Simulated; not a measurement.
**A ladder of methods for SbH3 (stibine)**

SbH3: 4 atoms, total charge 0, spin state singlet. SMILES: `[SbH3]`. Geometry: relaxed at PBE0-D4/def2-TZVP.

Quantity: the vertical ionisation energy (to the doublet cation), in eV. The values are calculated.

| level | kind | program | value (eV) | less FCI/STO-3G | CPU time (all runs) |
| --- | --- | --- | --- | --- | --- |
| B3LYP/STO-3G | global hybrid | unnamed code | 7.75 | +1.32 | 3.5 s |
| BHLYP/STO-3G | global hybrid | unnamed code | 7.55 | +1.12 | 3.4 s |
| PBE0/STO-3G | global hybrid | unnamed code | 7.62 | +1.19 | 3.5 s |
| HSE06/STO-3G | range-separated hybrid | unnamed code | 7.62 | +1.19 | 4.2 s |
| wB97X/STO-3G | range-separated hybrid | unnamed code | 7.66 | +1.23 | 15 s |
| MP2/STO-3G | perturbation theory | unnamed code | 6.51 | +0.08 | 0.51 s |
| CCSD/STO-3G | coupled cluster or CI | unnamed code | 6.44 | +0.01 | 0.64 s |
| FCI/STO-3G | exact in the basis | unnamed code | 6.43 | 0.00 | 1.2 s |

FCI/STO-3G is exact within its basis and frozen core, so for wave-function methods in that basis the difference is their error; functionals converge differently with the basis, so for them it is only a difference. All-electron rows without a relativistic Hamiltonian named are non-relativistic. Spin-orbit coupling, which can split open shells on such heavy atoms by tenths of an eV, is left out. The values span 6.43 to 7.75 eV. All rows use very small basis sets, so even the best lies far from the true value. In the correlated wave-function rows the outer d shell of Sb is correlated, in sets not made for it. Times are those of the runs behind each value, whatever else they computed, on shared processors: orders of magnitude only.

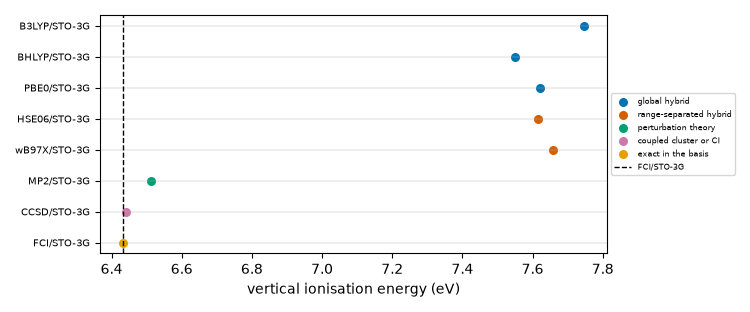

The values of the table, level by level.

Hardware used for the timed runs behind this: one thread of Arm Neoverse V1. The hosts were shared with other jobs. The program was a development build.
